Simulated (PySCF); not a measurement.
```xyz
14
charge 0, multiplicity 1
C    -2.3411   -0.2098   -0.3641
C    -1.4988    0.6947    0.4702
C    -0.1660    0.7674    0.4181
O     0.5794    0.0128   -0.4305
Si    2.2428   -0.1380   -0.4058
O     2.7743   -1.1154    0.8192
H    -2.9398   -0.8925    0.2621
H    -3.0566    0.3628   -0.9778
H    -1.7197   -0.8153   -1.0379
H    -1.9931    1.3622    1.1823
H     0.3925    1.4606    1.0609
H     2.5680   -0.6923   -1.7452
H     2.8587    1.1868   -0.1382
H     2.5204   -2.0426    0.7879
```

What structure does this define?

It has 14 atoms: 3 carbon, 8 hydrogen, 2 oxygen and 1 silicon (C₃H₈O₂Si). SMILES: `C/C=C\O[SiH2]O`. It has no ring. Among its groups: alkene, Si–H bond, Si–O bond. The point group is C1. Coordination: 1 C tetrahedral; 2 C trigonal planar; 2 O bent; 1 Si tetrahedral.

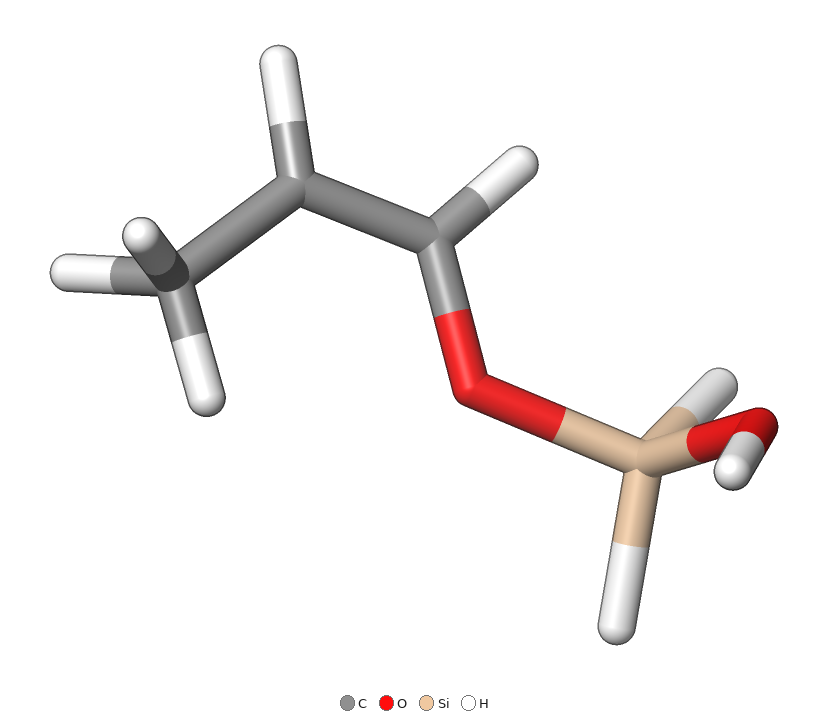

Figure made from data computed with PySCF.

Timing: the PySCF run behind this (14 atoms in its input) took 80 s on one thread of Arm Neoverse N1, with a peak memory of 0.56 GiB. The host was shared, so the time is rough.
